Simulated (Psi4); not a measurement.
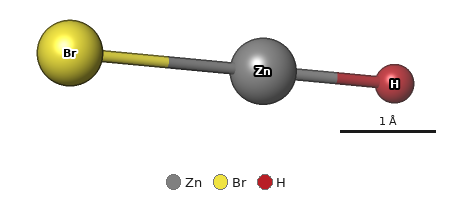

*The input geometry (ball-and-stick view, seen at a tilt). Sticks mark near contacts.*

Bond lengths as drawn: Br–Zn 2.24 Å and H–Zn 1.52 Å.

## Property calculation of ZnHBr

- system: ZnHBr, SMILES [ZnH][Br]
- method: B3LYP/cc-pVDZ, RKS (Psi4 1.11)

The geometry comes from this level: PBE0-D4/def2-TZVP.

### Output
```
Psi4 1.11 release

   => Loading Basis Set <=

    Name: CC-PVDZ
    Role: ORBITAL
    Keyword: BASIS

         ---------------------------------------------------------
                                   SCF
                              RKS Reference
                        1 Threads,   1525 MiB Core
         ---------------------------------------------------------

  ==> Geometry <==

    Molecular point group: c1
    Full point group: C1

    Geometry (in Angstrom), charge = 0, multiplicity = 1:

       Center              X                  Y                   Z               Mass
    ------------   -----------------  -----------------  -----------------  -----------------
         ZN          -0.000000472017    -0.000000696170    -1.219112177231    63.929142010000
         BR          -0.000000472017    -0.000000696170     1.022598903618    78.918337600000
         H            0.000066902886     0.000098673947    -2.743541698588     1.007825032230

  Running in c1 symmetry.

  Rotational constants: A = 1218956656.49579  B =      0.09106  C =      0.09106 [cm^-1]
  Rotational constants: A = 36543401224633.60156  B =   2729.93101  C =   2729.93101 [MHz]
  Nuclear repulsion =  263.194240811802160

  Charge       = 0
  Multiplicity = 1
  Electrons    = 66
  Nalpha       = 33
  Nbeta        = 33

  ==> Algorithm <==

  SCF Algorithm Type is DF.
  DIIS enabled.
  MOM disabled.
  Fractional occupation disabled.
  Guess Type is SAD.
  Energy threshold   = 1.00e-06
  Density threshold  = 1.00e-06
  Integral threshold = 1.00e-12

  ==> Primary Basis <==

  Basis Set: CC-PVDZ
    Blend: CC-PVDZ
    Number of shells: 29
    Number of basis functions: 75
    Number of Cartesian functions: 83
    Spherical Harmonics?: true
    Max angular momentum: 3

  ==> DFT Potential <==

   => LibXC <=

    Version 7.1.2

   => Composite Functional: B3LYP <=

    B3LYP Hyb-GGA Exchange-Correlation Functional

    Deriv               =              1
    GGA                 =           TRUE
    Meta                =          FALSE

    Exchange Hybrid     =           TRUE
    MP2 Hybrid          =          FALSE

   => Exchange Functionals <=

    0.0800   Slater exchange
    0.7200         Becke 88

   => Exact (HF) Exchange <=

    0.2000               HF

   => Correlation Functionals <=

    0.1900   Vosko, Wilk & Nusair (VWN5_RPA)
    0.8100   Lee, Yang & Parr

   => LibXC Density Thresholds  <==

    XC_HYB_GGA_XC_B3LYP:  1.00E-15

   => Molecular Quadrature <=

    Radial Scheme          =       TREUTLER
    Pruning Scheme         =           NONE
    Nuclear Scheme         =       TREUTLER

    Blocking Scheme        =         OCTREE
    BS radius alpha        =              1
    Pruning alpha          =              1
    Radial Points          =             99
    Spherical Points       =            590
    Total Points           =         166727
    Total Blocks           =           1341
    Max Points             =            256
    Max Functions          =             75
    Weights Tolerance      =       1.00E-15

   => Loading Basis Set <=

    Name: DEF2-UNIVERSAL-JFIT
    Role: JKFIT
    Keyword: DF_BASIS_SCF

  ==> Integral Setup <==

  DFHelper Memory: AOs need 0.008 GiB; user supplied 0.806 GiB.
  SCF_SUBTYPE=INCORE selected. In-core MEM_DF algorithm will be used.
  Using in-core AOs.

  ==> MemDFJK: Density-Fitted J/K Matrices <==

    J tasked:                   Yes
    K tasked:                   Yes
    wK tasked:                   No
    Memory [MiB]:               825
    Algorithm:                 Core
    Schwarz Cutoff:           1E-12
    Mask sparsity (%):       0.0000
    Fitting Condition:        1E-10

   => Auxiliary Basis Set <=

  Basis Set: DEF2-UNIVERSAL-JFIT
    Blend: DEF2-UNIVERSAL-JFIT
    Number of shells: 46
    Number of basis functions: 158
    Number of Cartesian functions: 203
    Spherical Harmonics?: true
    Max angular momentum: 4

  Cached 100.0% of DFT collocation blocks in 0.312 [GiB].

  Minimum eigenvalue in the overlap matrix is 3.0212966376E-03.
  Reciprocal condition number of the overlap matrix is 8.0100957273E-04.
    Using symmetric orthogonalization.

  ==> Pre-Iterations <==

  SCF Guess: Superposition of Atomic Densities via on-the-fly atomic UHF (no occupation information).

   -------------------------
    Irrep   Nso     Nmo
   -------------------------
     A         75      75
   -------------------------
    Total      75      75
   -------------------------

  ==> Iterations <==

                           Total Energy        Delta E     RMS |[F,P]|

   @DF-RKS iter SAD: -4343.19484828644272   -4.34319e+03   0.00000e+00
   @DF-RKS iter   1: -4344.66102563575714   -1.46618e+00   5.22389e-02 ADIIS/DIIS
   @DF-RKS iter   2: -4300.64774991850118    4.40133e+01   1.17353e-01 ADIIS
   @DF-RKS iter   3: -4345.27716737322771   -4.46294e+01   5.11093e-02 ADIIS/DIIS
   @DF-RKS iter   4: -4347.32181743901583   -2.04465e+00   5.00655e-03 ADIIS/DIIS
   @DF-RKS iter   5: -4347.34020799096561   -1.83906e-02   1.47755e-03 ADIIS/DIIS
   @DF-RKS iter   6: -4347.34697464423334   -6.76665e-03   3.59379e-04 ADIIS/DIIS
   @DF-RKS iter   7: -4347.34731606786954   -3.41424e-04   6.21295e-05 DIIS
   @DF-RKS iter   8: -4347.34732808934041   -1.20215e-05   1.31794e-05 DIIS
   @DF-RKS iter   9: -4347.34732861265184   -5.23311e-07   2.38392e-06 DIIS
   @DF-RKS iter  10: -4347.34732861960129   -6.94945e-09   7.36468e-07 DIIS
  Energy and wave function converged.

  ==> Post-Iterations <==

   Electrons on quadrature grid:
      Ntotal   =   66.0000002468 ; deviation = 2.468e-07

    Orbital Energies [Eh]
    ---------------------

    Doubly Occupied:

       1A   -482.398630     2A   -346.629843     3A    -61.954380
       4A    -55.864428     5A    -55.861524     6A    -55.861524
       7A    -41.861066     8A    -36.933313     9A    -36.933313
      10A    -36.931150    11A     -8.580565    12A     -6.418680
      13A     -6.412126    14A     -6.412126    15A     -4.854982
      16A     -3.235517    17A     -3.235517    18A     -3.233440
      19A     -2.529973    20A     -2.527331    21A     -2.527331
      22A     -2.521932    23A     -2.521931    24A     -0.756788
      25A     -0.546353    26A     -0.535468    27A     -0.535468
      28A     -0.535090    29A     -0.535090    30A     -0.374045
      31A     -0.325622    32A     -0.294073    33A     -0.294073

    Virtual:

      34A     -0.033408    35A     -0.033408    36A     -0.029588
      37A      0.052047    38A      0.090683    39A      0.148729
      40A      0.148729    41A      0.242256    42A      0.429501
      43A      0.429501    44A      0.441622    45A      0.492357
      46A      0.492357    47A      0.557119    48A      0.557119
      49A      0.564580    50A      0.605244    51A      0.605244
      52A      0.676229    53A      0.774583    54A      0.774583
      55A      0.905636    56A      1.101198    57A      1.139998
      58A      1.139998    59A      1.185655    60A      1.469550
      61A      1.469550    62A      1.594652    63A      2.106015
      64A      3.519814    65A      3.519815    66A      3.609695
      67A      3.609695    68A      3.942371    69A      5.373712
      70A      5.373712    71A      5.376830    72A      5.376832
      73A      5.399189    74A      5.399189    75A      5.549592

    Final Occupation by Irrep:
              A
    DOCC [    33 ]
    NA   [    33 ]
    NB   [    33 ]

  @DF-RKS Final Energy: -4347.34732861960129

   => Energetics <=

    Nuclear Repulsion Energy =            263.1942408118021604
    One-Electron Energy =               -6587.2156565431996569
    Two-Electron Energy =                2107.5636633096901278
    DFT Exchange-Correlation Energy =    -130.8895761978930068
    Empirical Dispersion Energy =           0.0000000000000000
    VV10 Nonlocal Energy =                  0.0000000000000000
    Total Energy =                      -4347.3473286196003755

Computation Completed

Properties will be evaluated at   0.000000,   0.000000,   0.000000 [a0]

Properties computed using the SCF density matrix

 Multipole Moments:

 ------------------------------------------------------------------------------------
     Multipole            Electronic (a.u.)      Nuclear  (a.u.)        Total (a.u.)
 ------------------------------------------------------------------------------------

 L = 1.  Multiply by 2.5417464519 to convert [e a0] to [Debye]
 Dipole X            :         -0.0000994            0.0000684           -0.0000309
 Dipole Y            :         -0.0001465            0.0001010           -0.0000456
 Dipole Z            :          6.1026994           -6.6630711           -0.5603717
 Magnitude           :                                                    0.5603717

 ------------------------------------------------------------------------------------

	total time  =         12 seconds =       0.20 minutes

Properties will be evaluated at   0.000000,   0.000000,   0.000000 [a0]

Properties computed using the B3LYP density matrix

 Multipole Moments:

 ------------------------------------------------------------------------------------
     Multipole            Electronic (a.u.)      Nuclear  (a.u.)        Total (a.u.)
 ------------------------------------------------------------------------------------

 L = 1.  Multiply by 2.5417464519 to convert [e a0] to [Debye]
 Dipole X            :         -0.0000994            0.0000684           -0.0000309
 Dipole Y            :         -0.0001465            0.0001010           -0.0000456
 Dipole Z            :          6.1026994           -6.6630711           -0.5603717
 Magnitude           :                                                    0.5603717

 L = 2.  Multiply by 1.3450342976 to convert [e a0^2] to [Debye ang]
 Quadrupole XX       :        -24.4317469            0.0000000          -24.4317469
 Quadrupole XY       :         -0.0000000            0.0000000           -0.0000000
 Quadrupole XZ       :          0.0008027           -0.0006542            0.0001485
 Quadrupole YY       :        -24.4317470            0.0000000          -24.4317469
 Quadrupole YZ       :          0.0011839           -0.0009648            0.0002191
 Quadrupole ZZ       :       -343.7063889          316.8029246          -26.9034643
 Traceless XX        :        106.4248806         -105.6009749            0.8239058
 Traceless YY        :        106.4248806         -105.6009748            0.8239058
 Traceless ZZ        :       -212.8497613          211.2019497           -1.6478116

 ------------------------------------------------------------------------------------
  Mulliken Charges: (a.u.)
   Center  Symbol    Alpha    Beta     Spin     Total
       1    ZN    14.81851 14.81851  0.00000  0.36298
       2    BR    17.62856 17.62856  0.00000 -0.25712
       3     H     0.55293  0.55293  0.00000 -0.10586

   Total alpha = 33.00000, Total beta = 33.00000, Total charge =  0.00000

  Lowdin Charges: (a.u.)
   Center  Symbol    Alpha    Beta     Spin     Total
       1    ZN    15.00513 15.00513  0.00000 -0.01026
       2    BR    17.46386 17.46386  0.00000  0.07228
       3     H     0.53101  0.53101  0.00000 -0.06203

  Total alpha = 33.00000, Total beta = 33.00000, Total charge = -0.00000

    Psi4 run time: 0:00:12.54
```

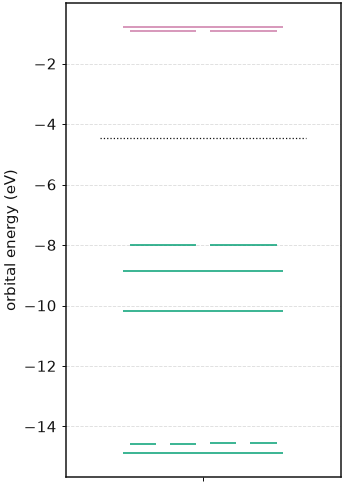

*Orbital energies near the frontier; the dotted line parts filled from empty levels, and levels within 0.02 eV of each other stand side by side.*

Highest filled −8.00 eV, lowest empty −0.91 eV, 7.09 eV apart.

This output came from the following input.

### Input file (input.inp)
```
memory 1.6 GB

molecule m {
  Zn    -0.193800    -0.111300    -0.118200
  Br     1.589400     0.729900     0.948500
  H     -1.406500    -0.683300    -0.843500
  units angstrom
  symmetry c1
}

set {
  basis cc-pVDZ
  puream true
  scf_type df
  dft_radial_points 99
  dft_spherical_points 590
  df_basis_scf def2-universal-jfit
}

result, w = energy("b3lyp", return_wfn=True)
oeprop(w, "DIPOLE", "QUADRUPOLE", "MULLIKEN_CHARGES", "LOWDIN_CHARGES", title="B3LYP")
```

Launch command:
```bash
psi4 -i input.inp -o input.out -n 1
```

### Summary

| quantity | value |
| --- | --- |
| outcome | converged |
| total energy | −4347.347329 hartree |
| basis functions | 75 |
| HOMO | −8.00 eV |
| LUMO | −0.91 eV |
| dipole moment | 1.42 D |
| hardware | 1 thread of AMD EPYC (Zen 3), 64 GiB of memory available, shared host |
| wall time | 14 s |
| peak memory | 1 GiB |

### Notes

These settings are looser than, or depart from, a standard set-up, so the numbers are not reference values for this system. Also noted for this run: Coulomb fitting set used for exchange.
